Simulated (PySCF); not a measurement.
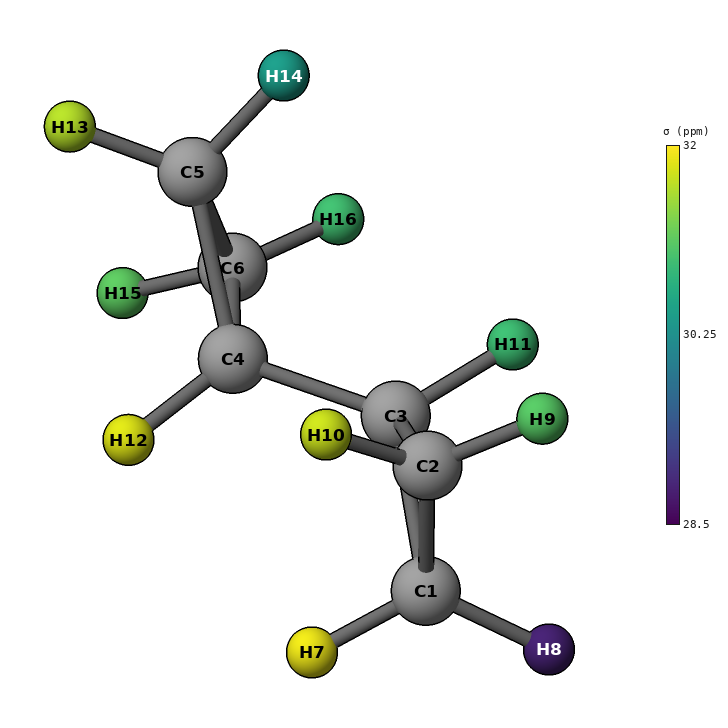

Atoms are coloured by their isotropic NMR shieldings (H only, the others grey). Geometry: a frame of a GFN2-xTB molecular-dynamics simulation, not a minimum. Method: GIAO PBE0/pcSseg-1 NMR shielding, non-relativistic, gas phase (PySCF 2.14.0).

Which H atom is the most shielded (lowest chemical shift)?

H7 (31.90 ppm).

Which H atom is the least shielded (highest chemical shift)?

H8 (28.85 ppm).

How wide is the range of H shifts?

3.05 ppm.

Give the isotropic NMR shieldings of the H atoms atom by atom.

```
atom  σ (ppm)
  H7    31.90
  H8    28.85
  H9    31.09
 H10    31.71
 H11    30.92
 H12    31.82
 H13    31.60
 H14    30.43
 H15    31.13
 H16    30.94
```

Timing: the PBE0/pcSseg-1 NMR shielding run behind this (16 atoms in its input) needed 44 s (wall time) on one thread (processor not recorded).
